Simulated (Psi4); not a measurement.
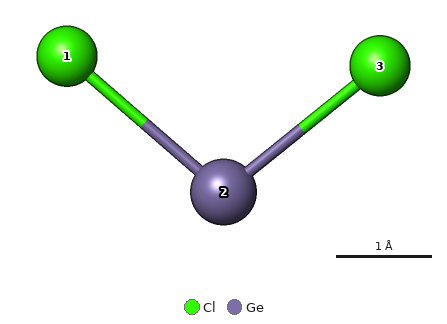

*The starting structure (ball-and-stick view, seen at a tilt; atoms are numbered from 1 in the order of the input). Sticks mark near contacts.*

Bond lengths as drawn: Cl–Ge 2.18 Å.

**Geometry relaxation, with input and output: GeCl₂ (part 1 of 3)**

The run: geometry relaxation of GeCl₂. Method and program: B3LYP/def2-SVP, RKS, dispersion D3(BJ) (Psi4 1.11).

The geometry comes from this level: PBE0-D4/def2-TZVP.

### What the program printed
```
Psi4 1.11 release

gradient() will perform analytic gradient computation.

   => Loading Basis Set <=

    Name: DEF2-SVP
    Role: ORBITAL
    Keyword: BASIS

   => B3LYP-D3(BJ): Empirical Dispersion <=

        s6 =       1.000000
        s8 =       1.988900
        a1 =       0.398100
        a2 =       4.421100

         ---------------------------------------------------------
                                   SCF
                              RKS Reference
                        1 Threads,   1525 MiB Core
         ---------------------------------------------------------

  ==> Geometry <==

    Molecular point group: cs
    Full point group: Cs

    Geometry (in Angstrom), charge = 0, multiplicity = 1:

       Center              X                  Y                   Z               Mass
    ------------   -----------------  -----------------  -----------------  -----------------
         CL          -0.597386629367    -1.719003649384     0.000000000000    34.968852682000
         GE           0.680013576787     0.049536487994     0.000000000000    73.921177761000
         CL          -0.840104184150     1.614287730679     0.000000000000    34.968852682000

  Running in cs symmetry.

  Rotational constants: A =      0.23849  B =      0.08632  C =      0.06338 [cm^-1]
  Rotational constants: A =   7149.72473  B =   2587.75181  C =   1900.05214 [MHz]
  Nuclear repulsion =  309.669447877201605

  Charge       = 0
  Multiplicity = 1
  Electrons    = 66
  Nalpha       = 33
  Nbeta        = 33

  ==> Algorithm <==

  SCF Algorithm Type is DF.
  DIIS enabled.
  MOM disabled.
  Fractional occupation disabled.
  Guess Type is SAD.
  Energy threshold   = 1.00e-08
  Density threshold  = 1.00e-08
  Integral threshold = 1.00e-12

  ==> Primary Basis <==

  Basis Set: DEF2-SVP
    Blend: DEF2-SVP
    Number of shells: 28
    Number of basis functions: 68
    Number of Cartesian functions: 73
    Spherical Harmonics?: true
    Max angular momentum: 2

  ==> DFT Potential <==

   => LibXC <=

    Version 7.1.2

   => Composite Functional: B3LYP-D3BJ2B <=

    B3LYP-d3bj2b Hyb-GGA Exchange-Correlation Functional

    Deriv               =              1
    GGA                 =           TRUE
    Meta                =          FALSE

    Exchange Hybrid     =           TRUE
    MP2 Hybrid          =          FALSE

   => Exchange Functionals <=

    0.0800   Slater exchange
    0.7200         Becke 88

   => Exact (HF) Exchange <=

    0.2000               HF

   => Correlation Functionals <=

    0.1900   Vosko, Wilk & Nusair (VWN5_RPA)
    0.8100   Lee, Yang & Parr

   => LibXC Density Thresholds  <==

    XC_HYB_GGA_XC_B3LYP:  1.00E-15

   => Molecular Quadrature <=

    Radial Scheme          =       TREUTLER
    Pruning Scheme         =           NONE
    Nuclear Scheme         =       TREUTLER

    Blocking Scheme        =         OCTREE
    BS radius alpha        =              1
    Pruning alpha          =              1
    Radial Points          =             75
    Spherical Points       =            302
    Total Points           =          62803
    Total Blocks           =            555
    Max Points             =            255
    Max Functions          =             63
    Weights Tolerance      =       1.00E-15

   => Loading Basis Set <=

    Name: (DEF2-SVP AUX)
    Role: JKFIT
    Keyword: DF_BASIS_SCF

  ==> Integral Setup <==

  DFHelper Memory: AOs need 0.020 GiB; user supplied 1.030 GiB.
  SCF_SUBTYPE=INCORE selected. In-core MEM_DF algorithm will be used.
  Using in-core AOs.

  ==> MemDFJK: Density-Fitted J/K Matrices <==

    J tasked:                   Yes
    K tasked:                   Yes
    wK tasked:                   No
    Memory [MiB]:              1054
    Algorithm:                 Core
    Schwarz Cutoff:           1E-12
    Mask sparsity (%):       4.0225
    Fitting Condition:        1E-10

   => Auxiliary Basis Set <=

  Basis Set: (DEF2-SVP AUX)
    Blend: DEF2-UNIVERSAL-JKFIT
    Number of shells: 136
    Number of basis functions: 522
    Number of Cartesian functions: 681
    Spherical Harmonics?: true
    Max angular momentum: 5

  Cached 100.0% of DFT collocation blocks in 0.088 [GiB].

  Minimum eigenvalue in the overlap matrix is 2.1978578651E-02.
  Reciprocal condition number of the overlap matrix is 6.9297499449E-03.
    Using symmetric orthogonalization.

  ==> Pre-Iterations <==

  SCF Guess: Superposition of Atomic Densities via on-the-fly atomic UHF (no occupation information).

   -------------------------
    Irrep   Nso     Nmo
   -------------------------
     A'        48      48
     A"        20      20
   -------------------------
    Total      68      68
   -------------------------

  ==> Iterations <==

                           Total Energy        Delta E     RMS |[F,P]|

   @DF-RKS iter SAD: -2993.42802629622838   -2.99343e+03   0.00000e+00
   @DF-RKS iter   1: -2995.76261703072532   -2.33459e+00   4.47320e-02 ADIIS/DIIS
   @DF-RKS iter   2: -2994.12324086493072    1.63938e+00   8.00993e-02 ADIIS/DIIS
   @DF-RKS iter   3: -2996.98335280889114   -2.86011e+00   7.62808e-03 ADIIS/DIIS
   @DF-RKS iter   4: -2997.01479242131927   -3.14396e-02   1.30155e-03 ADIIS/DIIS
   @DF-RKS iter   5: -2997.01777903526227   -2.98661e-03   2.84225e-04 ADIIS/DIIS
   @DF-RKS iter   6: -2997.01784645851831   -6.74233e-05   3.93589e-05 DIIS
   @DF-RKS iter   7: -2997.01784909898333   -2.64047e-06   8.25483e-06 DIIS
   @DF-RKS iter   8: -2997.01784921510034   -1.16117e-07   9.87296e-07 DIIS
   @DF-RKS iter   9: -2997.01784921611488   -1.01454e-09   2.23259e-07 DIIS
   @DF-RKS iter  10: -2997.01784921617673   -6.18456e-11   3.38950e-08 DIIS
   @DF-RKS iter  11: -2997.01784921617718   -4.54747e-13   7.25798e-09 DIIS
  Energy and wave function converged.

  ==> Post-Iterations <==

   Electrons on quadrature grid:
      Ntotal   =   65.9999958606 ; deviation = -4.139e-06

    Orbital Energies [Eh]
    ---------------------

    Doubly Occupied:

       1Ap  -398.757910     2Ap  -101.496372     3Ap  -101.496334
       4Ap   -49.824148     1App  -44.358979     5Ap   -44.357620
       6Ap   -44.356925     7Ap    -9.451590     8Ap    -9.451569
       9Ap    -7.217012    10Ap    -7.217000     2App   -7.213206
       3App   -7.213193    11Ap    -7.211281    12Ap    -7.211262
      13Ap    -6.274104     4App   -4.449950    14Ap    -4.446353
      15Ap    -4.443370    16Ap    -1.271381     5App   -1.269986
      17Ap    -1.267477     6App   -1.267447    18Ap    -1.264429
      19Ap    -0.827651    20Ap    -0.802224    21Ap    -0.518110
      22Ap    -0.388162    23Ap    -0.353486     7App   -0.349518
       8App   -0.322479    24Ap    -0.308600    25Ap    -0.283089

    Virtual:

       9App   -0.113290    26Ap    -0.005898    27Ap     0.000335
      28Ap     0.124628    29Ap     0.279441    30Ap     0.288932
      10App    0.307276    11App    0.343754    31Ap     0.354744
      12App    0.364829    32Ap     0.436927    33Ap     0.503816
      34Ap     0.589827    35Ap     0.659915    36Ap     0.762904
      13App    0.775228    14App    0.775751    37Ap     0.777253
      38Ap     0.777622    15App    0.812544    16App    0.819503
      39Ap     0.825552    40Ap     0.836326    41Ap     0.928714
      17App    0.943391    18App    0.980138    42Ap     0.985105
      43Ap     1.023083    44Ap     1.255324    45Ap     1.291550
      19App    2.337708    20App    2.342422    46Ap     2.374306
      47Ap     2.405377    48Ap     2.509593

    Final Occupation by Irrep:
             Ap   App
    DOCC [    25,    8 ]
    NA   [    25,    8 ]
    NB   [    25,    8 ]

  @DF-RKS Final Energy: -2997.01784921617718

   => Energetics <=

    Nuclear Repulsion Energy =            309.6694478772016055
    One-Electron Energy =               -4782.4362129751498287
    Two-Electron Energy =                1584.9063572281509096
    DFT Exchange-Correlation Energy =    -109.1508323823045714
    Empirical Dispersion Energy =          -0.0066089640752462
    VV10 Nonlocal Energy =                  0.0000000000000000
    Total Energy =                      -2997.0178492161771828

Computation Completed

Properties will be evaluated at   0.000000,   0.000000,   0.000000 [a0]

Properties computed using the SCF density matrix

 Multipole Moments:

 ------------------------------------------------------------------------------------
     Multipole            Electronic (a.u.)      Nuclear  (a.u.)        Total (a.u.)
 ------------------------------------------------------------------------------------

 L = 1.  Multiply by 2.5417464519 to convert [e a0] to [Debye]
 Dipole X            :          5.7772381           -5.0586256            0.7186125
 Dipole Y            :          0.4209657           -0.3685023            0.0524635
 Dipole Z            :          0.0000000            0.0000000            0.0000000
 Magnitude           :                                                    0.7205251

 ------------------------------------------------------------------------------------

	total time  =          2 seconds =       0.03 minutes

         ------------------------------------------------------------
                                   SCF GRAD
         ------------------------------------------------------------

  ==> Geometry <==

    Molecular point group: cs
    Full point group: Cs

    Geometry (in Angstrom), charge = 0, multiplicity = 1:

       Center              X                  Y                   Z               Mass
    ------------   -----------------  -----------------  -----------------  -----------------
         CL          -0.597386629367    -1.719003649384     0.000000000000    34.968852682000
         GE           0.680013576787     0.049536487994     0.000000000000    73.921177761000
         CL          -0.840104184150     1.614287730679     0.000000000000    34.968852682000

  Nuclear repulsion =  309.669447877201605

  ==> Basis Set <==

  Basis Set: DEF2-SVP
    Blend: DEF2-SVP
    Number of shells: 28
    Number of basis functions: 68
    Number of Cartesian functions: 73
    Spherical Harmonics?: true
    Max angular momentum: 2

  ==> DFJKGrad: Density-Fitted SCF Gradients <==

    Gradient:                    1
    J tasked:                  Yes
    K tasked:                  Yes
    wK tasked:                  No
    Integrals threads:           1
    Memory [MiB]:             1144
    Schwarz Cutoff:          1E-12
    Fitting Condition:       1E-10

   => Auxiliary Basis Set <=

  Basis Set: (DEF2-SVP AUX)
    Blend: DEF2-UNIVERSAL-JKFIT
    Number of shells: 136
    Number of basis functions: 522
    Number of Cartesian functions: 681
    Spherical Harmonics?: true
    Max angular momentum: 5

   => Molecular Quadrature <=

    Radial Scheme          =       TREUTLER
    Pruning Scheme         =           NONE
    Nuclear Scheme         =       TREUTLER

    Blocking Scheme        =         OCTREE
    BS radius alpha        =              1
    Pruning alpha          =              1
    Radial Points          =             75
    Spherical Points       =            302
    Total Points           =          62803
    Total Blocks           =            555
    Max Points             =            255
    Max Functions          =             63
    Weights Tolerance      =       1.00E-15

  -Total Gradient:
     Atom            X                  Y                   Z
    ------   -----------------  -----------------  -----------------
       1        0.004336885732     0.007564933981     0.000000000000
       2       -0.009903182140    -0.000707896700     0.000000000000
       3        0.005399537091    -0.006869311830     0.000000000000

	total time  =          1 seconds =       0.02 minutes

    			-----------------------------------------

    			 OPTKING 3.0: for geometry optimizations

    			        with contributions from

    			-----------------------------------------

	                            ===> Fragment 1 <==

	 Z (Atomic Numbers)          Masses                          Geom
	      17.000000            34.968853         -1.12889712 -3.24844611  0.00000000
	      32.000000            73.921178          1.28503942  0.09361040  0.00000000
	      17.000000            34.968853         -1.58756682  3.05056170  0.00000000

	 - Coordinate -           - BOHR/RAD -       - ANG/DEG -
	 R(1,2)           =         4.122673           2.181625
	 R(2,3)           =         4.122551           2.181560
	 B(1,2,3)         =         1.745132          99.988693

	        --- Internal Coordinate Step in ANG or DEG, aJ/ANG or AJ/DEG ---
	-------------------------------------------------------------------------------
	           Coordinate      Previous         Force          Change          New
	           ----------      --------        ------          ------        ------
	               R(1,2)       2.18162        0.07174        0.02296       2.20458
	               R(2,3)       2.18156        0.07189        0.02300       2.20456
	             B(1,2,3)      99.98869        0.00027        0.82032     100.80901
	-------------------------------------------------------------------------------

	                                 ==> Convergence Check <==

	Measures of convergence in internal coordinates in au.

	Criteria marked as inactive (o), active & met (*), and active & unmet ( ).

	----------------------------------------------------------------------------------------------~
	   Step    Total Energy     Delta E     Max Force     RMS Force      Max Disp      RMS Disp   ~
	----------------------------------------------------------------------------------------------~
	  Convergence Criteria     1.00e-06 *    3.00e-04 *             o    1.20e-03 *             o~
	----------------------------------------------------------------------------------------------~
	     1   -2997.01784922   -3.00e+03      8.73e-03      7.41e-03 o    4.35e-02      3.64e-02 o  ~
	----------------------------------------------------------------------------------------------

Next Geometry in Ang
	Fragment 1 (Ang)

	   Cl  -0.5962491992  -1.7466904153   0.0000000000
	   Ge   0.6817751155   0.0496498425   0.0000000000
	   Cl  -0.8430031531   1.6418611420   0.0000000000

    Structure for next step:
    Molecular point group: cs
    Full point group: Cs

    Geometry (in Angstrom), charge = 0, multiplicity = 1:

    CL          -0.596726166851    -1.746721108028     0.000000000000
    GE           0.681298147920     0.049619149798     0.000000000000
    CL          -0.843480120686     1.641830449306     0.000000000000

gradient() will perform analytic gradient computation.

  ==> Geometry <==

    Molecular point group: cs
    Full point group: Cs

    Geometry (in Angstrom), charge = 0, multiplicity = 1:

       Center              X                  Y                   Z               Mass
    ------------   -----------------  -----------------  -----------------  -----------------
         CL          -0.596726166851    -1.746721108028     0.000000000000    34.968852682000
         GE           0.681298147920     0.049619149798     0.000000000000    73.921177761000
         CL          -0.843480120686     1.641830449306     0.000000000000    34.968852682000

  Running in cs symmetry.

  Rotational constants: A =      0.23759  B =      0.08353  C =      0.06180 [cm^-1]
  Rotational constants: A =   7122.80541  B =   2504.03705  C =   1852.71222 [MHz]
  Nuclear repulsion =  306.172362339478298

  Charge       = 0
  Multiplicity = 1
  Electrons    = 66
  Nalpha       = 33
  Nbeta        = 33

  ==> Algorithm <==

  SCF Algorithm Type is DF.
  DIIS enabled.
  MOM disabled.
  Fractional occupation disabled.
  Guess Type is READ.
  Energy threshold   = 1.00e-08
  Density threshold  = 1.00e-08
  Integral threshold = 1.00e-12

   => Molecular Quadrature <=

    Radial Scheme          =       TREUTLER
    Pruning Scheme         =           NONE
    Nuclear Scheme         =       TREUTLER

    Blocking Scheme        =         OCTREE
    BS radius alpha        =              1
    Pruning alpha          =              1
    Radial Points          =             75
    Spherical Points       =            302
    Total Points           =          62811
    Total Blocks           =            556
    Max Points             =            255
    Max Functions          =             63
    Weights Tolerance      =       1.00E-15

   => Loading Basis Set <=

    Name: DEF2-SVP
    Role: ORBITAL
    Keyword: BASIS

  Reading orbitals from file scr/input.system.3577777.180.npy, no projection.

  ==> MemDFJK: Density-Fitted J/K Matrices <==

    J tasked:                   Yes
    K tasked:                   Yes
    wK tasked:                   No
    Memory [MiB]:              1055
    Algorithm:                 Core
    Schwarz Cutoff:           1E-12
    Mask sparsity (%):       4.0225
    Fitting Condition:        1E-10

   => Auxiliary Basis Set <=

  Basis Set: (DEF2-SVP AUX)
    Blend: DEF2-UNIVERSAL-JKFIT
    Number of shells: 136
    Number of basis functions: 522
    Number of Cartesian functions: 681
    Spherical Harmonics?: true
    Max angular momentum: 5

  Cached 100.0% of DFT collocation blocks in 0.087 [GiB].

  Minimum eigenvalue in the overlap matrix is 2.2935132058E-02.
  Reciprocal condition number of the overlap matrix is 7.3034987420E-03.
    Using symmetric orthogonalization.

  ==> Pre-Iterations <==

  SCF Guess: Orbitals guess was supplied from a previous computation.

   -------------------------------------------------------
    Irrep   Nso     Nmo     Nalpha   Nbeta   Ndocc  Nsocc
   -------------------------------------------------------
     A'        48      48      25      25      25       0
     A"        20      20       8       8       8       0
   -------------------------------------------------------
    Total      68      68      33      33      33       0
   -------------------------------------------------------

  ==> Iterations <==

                           Total Energy        Delta E     RMS |[F,P]|
```

The Psi4 run behind this (3 atoms in its input) took 7.8 s of wall time on one thread of Intel Xeon 6975P-C (Granite Rapids). Launch command: `psi4 -n 1 input.inp input.out`. The host was shared with other jobs.
